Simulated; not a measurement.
## Electronic structure of NH₃···H₃OSi (doublet) in real space

| atom | x (Å) | y (Å) | z (Å) |
| --- | --- | --- | --- |
| H | 0.6048 | -1.1412 | 1.3794 |
| O | 1.2396 | 0.0306 | 0.0508 |
| Si | 0.2496 | 0.8543 | -0.9751 |
| N | -0.4071 | -1.2017 | 1.3683 |
| H | -0.6809 | 1.7763 | -0.2628 |
| H | 1.1684 | 1.6517 | -1.8365 |
| H | -0.5706 | -0.0477 | -1.8335 |
| H | -0.7578 | -1.5984 | 0.5100 |
| H | -0.8462 | -0.3238 | 1.5996 |

The product side of a reaction path; geometry: PBE0-D4/def2-TZVP.

The calculation used an electronic-structure code, UKS PBE0-D4/def2-TZVPP.

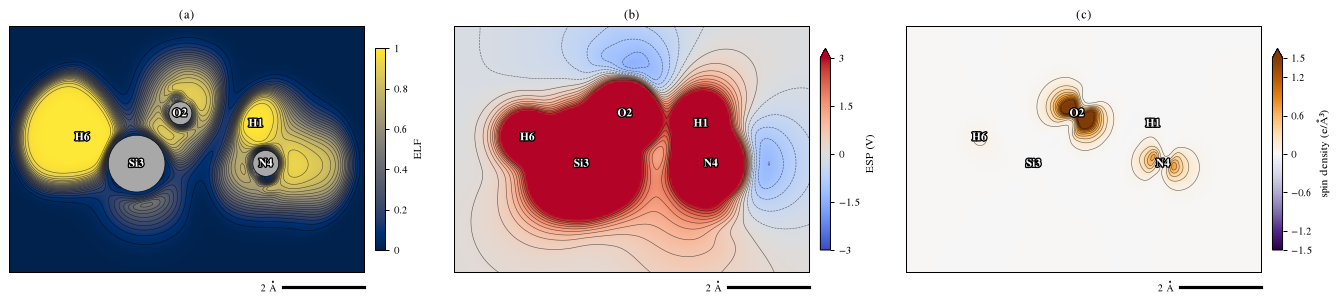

Figure 1. (a) ELF; (b) electrostatic potential; (c) spin density on the plane of atoms O2, Si3 and H6. Grey discs cover the atomic cores in the ELF map.

### Interpret the plot.

Atoms in the plane: H, O, Si and N.
O2···H1 (1.88 Å): the ELF dips to about 0.10 between them: by its geometry a hydrogen bond between the two molecules, with no shared pair.
Si–O (1.65 Å): the ELF peaks at about 0.85 between the atoms (a polar covalent bond).
N–H (1.01 Å): the ELF climbs to about 1 towards the hydrogen, as it does in any bond to H; an ordinary covalent bond to hydrogen.
Si–H (1.49 Å): the ELF climbs to about 1 towards the hydrogen.
The ELF also peaks beside N4 and O2, away from the bonds: non-bonding electrons, paired or unpaired.
The unpaired spin (1 electron) lies mostly on O2 (about 0.7) and N4 (about 0.2), in electrons by Hirshfeld's partition.
Outside the dense part of the complex the potential is most negative (−1.4 V) near O2.

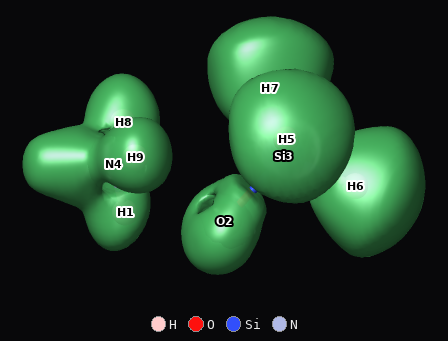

Figure 2. Isosurface of the electron localisation function at 0.75 (green), seen at a tilt. Only the valence region is drawn (cores and ρ < 0.01 e/Å³ removed).

### Identify the bonds, lone pairs and shells in this picture.

The ELF exceeds this value in three regions around hydrogen nuclei, one region on O in which the atom's valence shell and bonds are merged and one joined region spread over several atoms (H, N), in which their bonds and any lone pairs are merged.

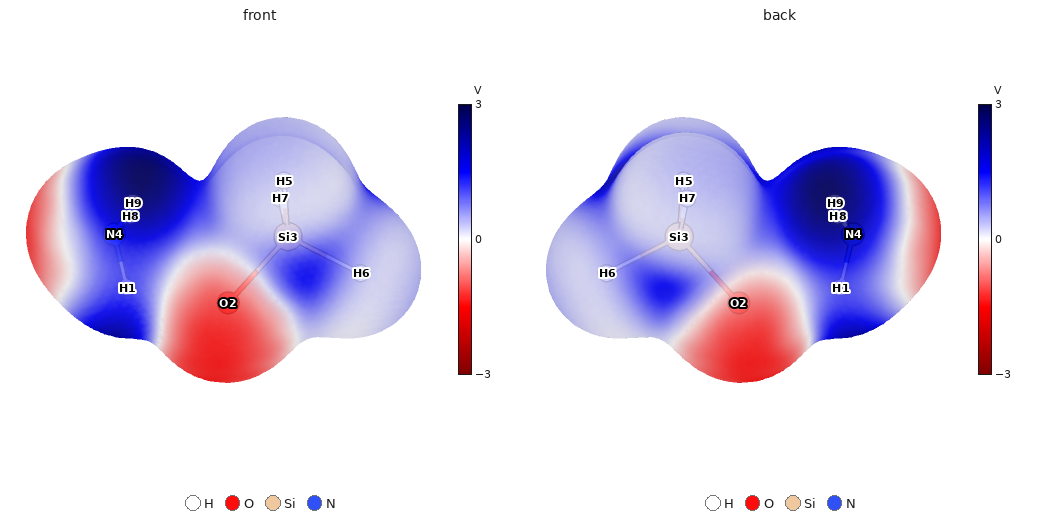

Figure 3. The molecular electrostatic potential painted on the density surface at 0.004 e/bohr³, seen from the front and from behind; red is negative and blue positive.

### Which sites attract a positive test charge, and which a negative one?

A positive charge is drawn to the negative regions and a negative charge to the positive ones. The most negative region (about −1.4 V, or −32 kcal/mol for a unit charge) lies over O2, the most positive (about +2.8 V, or +65 kcal/mol for a unit charge) over H8 and H9. O2 is a likely acceptor of a hydrogen bond.

Cost: the PBE0-D4/def2-TZVPP run behind this (9 atoms in its input) took 20 s of wall time on 4 threads of AMD EPYC. The command was `dft run in.yaml --threads 4 --pin off --events-out ev --progress --plain --max-ram 9574MiB`. The host was shared with other jobs. The program was a development build.
